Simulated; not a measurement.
Geometry relaxation, with input and output: KClO₄ (part 2 of 2)

Continued. System: KClO₄ (6 atoms in the cell). Method: DFT PBEsol, scalar-relativistic, plane waves, PAW, no spin polarisation; cutoff 420 eV, 6×6×6 k-mesh, Gaussian smearing of 0.02 eV. The structure derives from an entry of the Crystallography Open Database. It belongs to a series of runs on one base structure; here: the database's cell, atoms relaxed.

Geometry of the input (Å; fractional positions):
```
0.0000  3.7350  3.7350
3.7350  0.0000  3.7350
3.7350  3.7350  0.0000
K  0.5000  0.5000  0.5000
Cl 0.0000  0.0000  0.0000
O  0.1270  0.1270  0.1270
O  0.6190  0.1270  0.1270
O  0.1270  0.1270  0.6190
O  0.1270  0.6190  0.1270
```

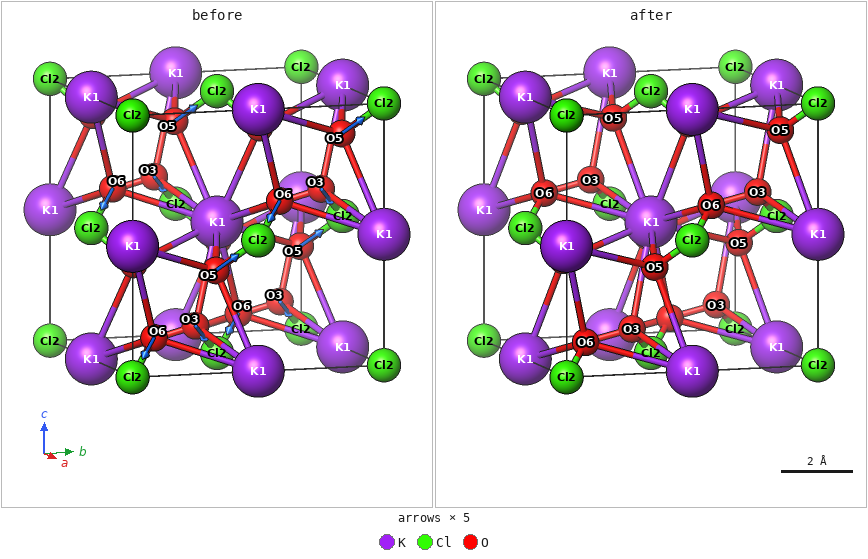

**Figure 1.** Before (left) and after (right) the relaxation, at one scale (ball-and-stick view of the cell 4 times as large as that of the calculation, set on its symmetry axes, seen slightly off an axis). The blue arrows give the displacements, magnified 5 times. The largest moves, 0.19 Å, are those of O3, O4, O5 and O6. K and Cl stay in place. The lattice vectors keep their values. Distances before and after: Cl2–O3 1.643 → 1.458 Å, K1–O3 3.092 → 3.129 Å. Among the angles that change: K1–O4–Cl2 99.6° → 102.9°, K1–O4–K1 117.3° → 115.2°. The space group stays F-43m (No. 216). Over 5 geometry steps the energy falls by 2.251 eV per cell of the calculation. Largest force component: 2.8 eV/Å at the start, 0.0007 eV/Å at the end. (Atoms are counted from 1 in the order of the input.)

```
WARN: The input density's exchange-correlation potential varies sharply where the density is thin. Do not read a vacuum level from v_tot or v_xc, or from such a field of the output density. On a cell that repeats whose density bears no net charge and no dipole along the vacuum's axis use v_es (v_loc + v_h of the components); under efield.dipole_correction with no amplitude use v_es + v_field, which holds any external_charges[].barrier, or the levels of the report's work_function block, which leave it out; under a non-zero efield.amplitude the vacuum is tilted and has no level; on a cell that repeats and bears such a dipole with no correction it is tilted too, and efield.dipole_correction with no amplitude gives each side of its ramp a level where efield: is served; in a cell that repeats whose density bears a net charge (total_charge, or a fill off its count) it is curved and has none; of a slab under crystal.periodic whose density bears no net charge use v_es, which has a level on each side, short of where the two are joined; of another it falls or rises all the way out and has none; of a slab beside external_charges read slab_vacuum_level instead, which it has where they leave it neutral. The grid or the basis barely resolves most such structure, and the values can differ between equally converged runs; as a rule a tighter scf.convergence.dr2_threshold does not remove it. Where the density itself ripples (under the LDA too) a higher basis.ecutwfc lessens it. The files hold the spikes' plane waves up to the density's cutoff. Files: v_tot and the like, and their columns of v_z.tsv (output.write_potential); v_xc and the like, and their columns of v_comp_z.tsv (output.write_potential_components); where files of the output density stand in their place, no point of their own thin density is over the threshold below, and this is of outcome.potential() and, of a run that writes arrays (npy), the arrays of these names. Measured: with its Gaussian average of σ = 0.25 Å subtracted twice, the exchange-correlation potential is over 0.1 eV at 1 of the grid points where the equally averaged density (valence and model cores) is under 1e-3 e/Å³, and 2.35 eV at the most among them, at an averaged density of 1.0e-3 e/Å³. See output.write_potential in the manual, Limitations
SCF converged after 2 iterations
Free energy (F): -4814.173596 eV
Harris-Foulkes:  -4814.173596 eV  (|F-HF|=1.65e-8)
Internal energy: -4814.173596 eV  (E = F + TS)
E sigma→0 (E₀):  -4814.173596 eV
Fermi energy:    4.044118 eV
--- Per-component energies (eV) ---
  E_band       = -324.892013
  E_kinetic    = 1127.139393
  E_local      = -3125.004130  (includes V_loc(G=0)·N_el)
  E_nonlocal   = 237.310957
  E_hartree    = 1133.335543
  E_xc         = -530.340146
  E_vxc        = -658.316012  (∫ρ·V_xc dr)
  E_paw        = -2014.726213  (= ΣΔE_a)
  E_vpaw       = -172.702651  (= ΣTr[D̂ρ^β])
  E_aug_tail   = 0.009708  (compensation charges beyond the density's cutoff)
  E_ewald      = -1642.226176
  E_core_change = 0.327469  (= ΣΔE_core)
  E_smearing   = -0.000000  (= −TS)
  E_closure    = 0.000000  (closes the sum)
  Σ components = -4814.173596   (vs F -4814.173596, Δ=0.00e0)
--- Forces (eV/Å), atoms counted from 1 ---
  atom   1  K     -0.00000000     0.00000000    -0.00000000
  atom   2  Cl     0.00000000    -0.00000000     0.00000000
  atom   3  O      0.00070401     0.00070401     0.00070401
  atom   4  O      0.00070401    -0.00070401    -0.00070401
  atom   5  O     -0.00070401    -0.00070401     0.00070401
  atom   6  O     -0.00070401     0.00070401    -0.00070401
  max |Σ_I F_I| component: 1.06e-16 eV/Å
--- Stress (GPa, compression-positive) ---
        0.168863       0.000000      -0.000000
        0.000000       0.168863       0.000000
        0.000000       0.000000       0.168863
  P = ⅓ Tr σ = 0.1689 GPa (1.689 kbar)
--- Band table (eV; the first three rows and the last of 16) ---
  k-point 0: bands = ["-26.0576", "-24.5939", "-18.2081", "-18.2081", "-18.2081", "-9.5938", "-9.5938", "-9.5938", "-8.5904", "-5.5016", "-5.5016", "-5.5016", "-1.7913", "-1.7913", "-0.8412", "-0.8412", "-0.8412", "1.3686", "1.3686", "1.3686", "6.7130", "8.2268", "8.6453", "8.6453", "8.6453", "11.0845"]
  k-point 1: bands = ["-26.0561", "-24.5924", "-18.2263", "-18.2093", "-18.2093", "-9.6221", "-9.5967", "-9.5967", "-8.4450", "-5.5355", "-5.4660", "-5.4660", "-1.7543", "-1.7543", "-1.0843", "-0.8750", "-0.8750", "1.2493", "1.2493", "1.3707", "7.0605", "8.2657", "8.8170", "8.8170", "8.8745", "10.8918"]
  k-point 2: bands = ["-26.0532", "-24.5894", "-18.2625", "-18.2117", "-18.2117", "-9.6640", "-9.6027", "-9.6027", "-8.1473", "-5.6177", "-5.3934", "-5.3934", "-1.6626", "-1.6626", "-1.5470", "-0.9665", "-0.9665", "1.0215", "1.0215", "1.3738", "7.7914", "8.4317", "9.1591", "9.1591", "9.2948", "10.5442"]
  k-point 15: bands = ["-26.0513", "-24.5829", "-18.3019", "-18.2206", "-18.2183", "-9.6182", "-9.6031", "-9.5960", "-7.8461", "-5.9421", "-5.2558", "-5.2205", "-1.8842", "-1.5152", "-1.5086", "-1.2921", "-1.0911", "0.8746", "1.0064", "1.0150", "8.9228", "9.1718", "9.2586", "9.5538", "9.5564", "10.2865"]
--- Relaxed structure (6 steps of the walk, 6 accepted, 0 SCFs on fresh bases) ---
  F+E_penalty+E_count = -4814.17359611 eV   max|allowed force component| = 7.040e-4 eV/Å
  atoms:
    - { symbol: K, position: [0.5, 0.5, 0.5] }
    - { symbol: Cl, position: [2.012619829334984e-18, -1.3933521895396037e-18, 1.393352189539604e-18] }
    - { symbol: O, position: [0.11266964106518719, 0.11266964106518719, 0.11266964106518722] }
    - { symbol: O, position: [0.6619910768044385, 0.11266964106518718, 0.11266964106518718] }
    - { symbol: O, position: [0.1126696410651872, 0.1126696410651872, 0.6619910768044385] }
    - { symbol: O, position: [0.11266964106518718, 0.6619910768044385, 0.11266964106518718] }
```

## Trajectory as extended XYZ (Å, eV, eV/Å), 6 frames, from step=1 to step=6
```
6
Lattice="0.0000 3.7350 3.7350 3.7350 0.0000 3.7350 3.7350 3.7350 0.0000" Properties=species:S:1:pos:R:3:forces:R:3 step=1 energy=-4811.92306
K     3.7350    3.7350    3.7350    0.0000   0.0000   0.0000
Cl    0.0000    0.0000    0.0000    0.0000   0.0000   0.0000
O     0.9487    0.9487    0.9487   -2.7968  -2.7968  -2.7968
O     0.9487    2.7863    2.7863   -2.7968   2.7968   2.7968
O     2.7863    2.7863    0.9487    2.7968   2.7968  -2.7968
O     2.7863    0.9487    2.7863    2.7968  -2.7968   2.7968
6
Lattice="0.0000 3.7350 3.7350 3.7350 0.0000 3.7350 3.7350 3.7350 0.0000" Properties=species:S:1:pos:R:3:forces:R:3 step=2 energy=-4813.02796
K     3.7350    3.7350    3.7350    0.0000   0.0000   0.0000
Cl    0.0000    0.0000    0.0000    0.0000   0.0000   0.0000
O     0.9130    0.9130    0.9130   -2.3036  -2.3036  -2.3036
O     0.9130    2.8220    2.8220   -2.3036   2.3036   2.3036
O     2.8220    2.8220    0.9130    2.3036   2.3036  -2.3036
O     2.8220    0.9130    2.8220    2.3036  -2.3036   2.3036
6
Lattice="0.0000 3.7350 3.7350 3.7350 0.0000 3.7350 3.7350 3.7350 0.0000" Properties=species:S:1:pos:R:3:forces:R:3 step=3 energy=-4813.55544
K     3.7350    3.7350    3.7350    0.0000   0.0000   0.0000
Cl    0.0000    0.0000    0.0000    0.0000   0.0000   0.0000
O     0.8004    0.8004    0.8004    2.7305   2.7305   2.7305
O     0.8004    2.9346    2.9346    2.7305  -2.7305  -2.7305
O     2.9346    2.9346    0.8004   -2.7305  -2.7305   2.7305
O     2.9346    0.8004    2.9346   -2.7305   2.7305  -2.7305
6
Lattice="0.0000 3.7350 3.7350 3.7350 0.0000 3.7350 3.7350 3.7350 0.0000" Properties=species:S:1:pos:R:3:forces:R:3 step=4 energy=-4814.17287
K     3.7350    3.7350    3.7350    0.0000   0.0000   0.0000
Cl    0.0000    0.0000    0.0000    0.0000   0.0000   0.0000
O     0.8432    0.8432    0.8432   -0.0783  -0.0783  -0.0783
O     0.8432    2.8918    2.8918   -0.0783   0.0783   0.0783
O     2.8918    2.8918    0.8432    0.0783   0.0783  -0.0783
O     2.8918    0.8432    2.8918    0.0783  -0.0783   0.0783
6
Lattice="0.0000 3.7350 3.7350 3.7350 0.0000 3.7350 3.7350 3.7350 0.0000" Properties=species:S:1:pos:R:3:forces:R:3 step=5 energy=-4814.17360
K     3.7350    3.7350    3.7350    0.0000   0.0000   0.0000
Cl    0.0000    0.0000    0.0000    0.0000   0.0000   0.0000
O     0.8416    0.8416    0.8416    0.0008   0.0008   0.0008
O     0.8416    2.8934    2.8934    0.0008  -0.0008  -0.0008
O     2.8934    2.8934    0.8416   -0.0008  -0.0008   0.0008
O     2.8934    0.8416    2.8934   -0.0008   0.0008  -0.0008
6
Lattice="0.0000 3.7350 3.7350 3.7350 0.0000 3.7350 3.7350 3.7350 0.0000" Properties=species:S:1:pos:R:3:forces:R:3 step=6 energy=-4814.17360
K     3.7350    3.7350    3.7350    0.0000   0.0000   0.0000
Cl    0.0000    0.0000    0.0000    0.0000   0.0000   0.0000
O     0.8416    0.8416    0.8416    0.0007   0.0007   0.0007
O     0.8416    2.8934    2.8934    0.0007  -0.0007  -0.0007
O     2.8934    2.8934    0.8416   -0.0007  -0.0007   0.0007
O     2.8934    0.8416    2.8934   -0.0007   0.0007  -0.0007
```

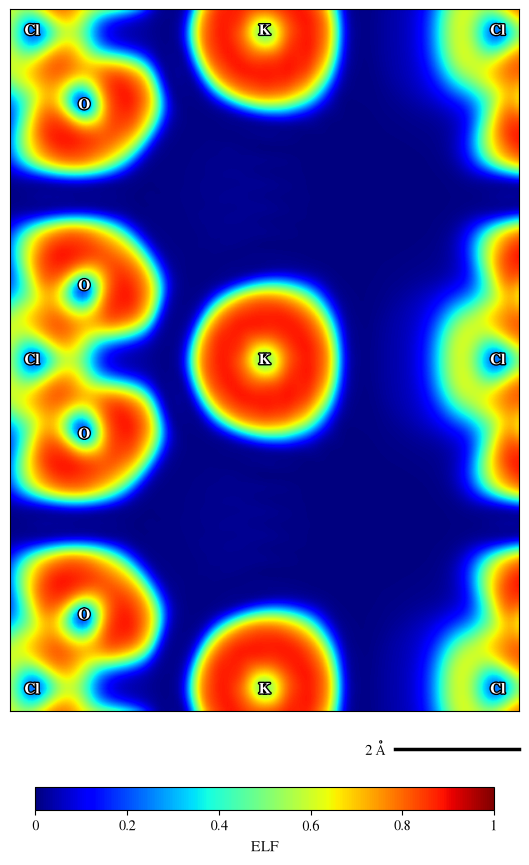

**Figure 2.** ELF on the (110) plane of the conventional cell. Cl–O (1.46 Å): the ELF peaks at about 0.80 between the atoms, as expected for localised, shared-pair bonding. K–O (3.13 Å): the ELF is about 0 at the midpoint (a largely ionic contact). The strong features right at K lie inside the PAW spheres (semicore, d or f shells) and say nothing about bonding. The fields are those of the smooth PAW valence density.

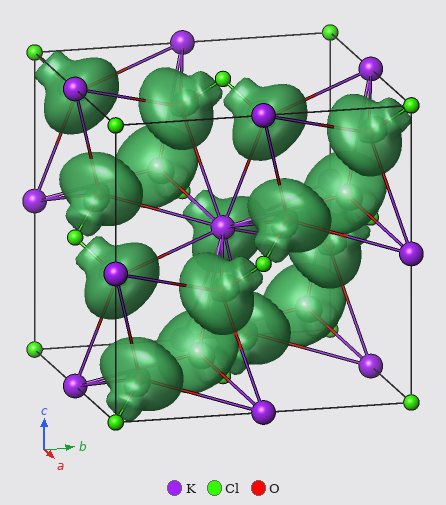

**Figure 3.** Isosurface of the ELF at 0.65 (green), seen slightly off an axis. Core shells and regions of very low density are left out. Sticks mark near contacts. The outline is the cell set on symmetry axes. Along the contacts the grid gives the following. Cl–O (1.46 Å): the ELF peaks at about 0.80 between the atoms, which marks a covalent bond. K–O (3.13 Å): the ELF is about 0 at the midpoint (two separate closed shells).

## Key numbers

| quantity | value |
| --- | --- |
| outcome | converged |
| space group (tolerance 0.01 Å) | F-43m (216) |
| electrons treated | 40 |
| free energy | −4814.1736 eV |
| Fermi energy | 4.044 eV |
| gap on the k-point mesh | 5.34 eV |
| pressure | 0.17 GPa |
| final volume | 104.21 Å³ |
| largest force (length of the vector) at the end | 0.001 eV/Å |
| final cell | a = 5.282 Å, b = 5.282 Å, c = 5.282 Å, α = 60.00°, β = 60.00°, γ = 60.00° |
| wall time | 24 s |
| peak memory | 0.33 GiB |

## Notes

Warnings of the run: the SCF threshold is looser than advised for the printed stress; the exchange-correlation potential is rough where the density is thin.

Hardware: one thread of Arm Neoverse V2. The host was shared with other jobs. The program was a development build.
